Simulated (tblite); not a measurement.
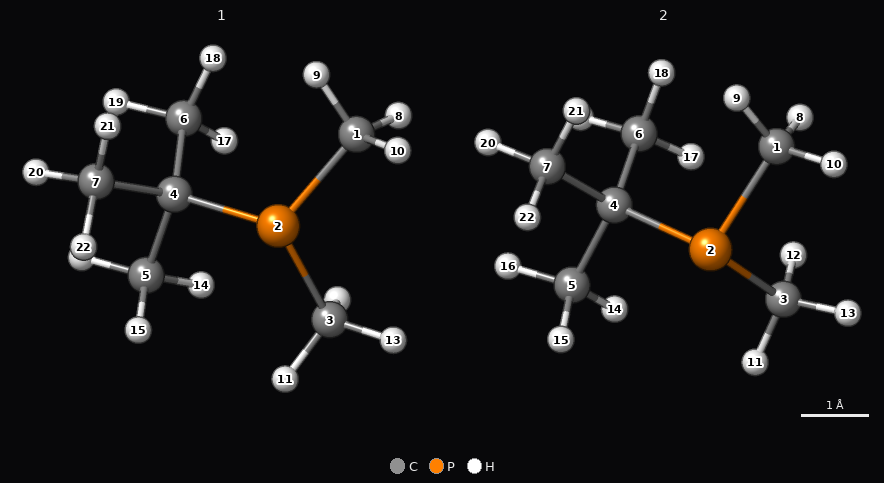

Two geometries of C6H15P, drawn at one scale. One is the start of a relaxation, the other its converged end. A ball-and-stick model, seen at a tilt.

Computed with GFN2-xTB geometry optimisation, gas phase in tblite. 

**Which of the two is the end point?**

Structure 2 is the relaxed one. The largest move after the best rigid fit is that of H12, 0.70 Å. By element the largest moves are H 0.70 Å, P 0.41 Å, C 0.39 Å. Some distances before and after: P2–C4 1.836 → 1.900 Å, C4–C6 1.491 → 1.525 Å, C1–H9 1.120 → 1.088 Å, P2–C3 1.876 → 1.853 Å. Among the angles between lasting bonds that change: C1–P2–C3 112.7° → 97.2°, C1–P2–C4 115.4° → 101.3°, P2–C4–C7 113.3° → 105.7°. After 112 geometry steps the energy has fallen by 125.4 kJ/mol.
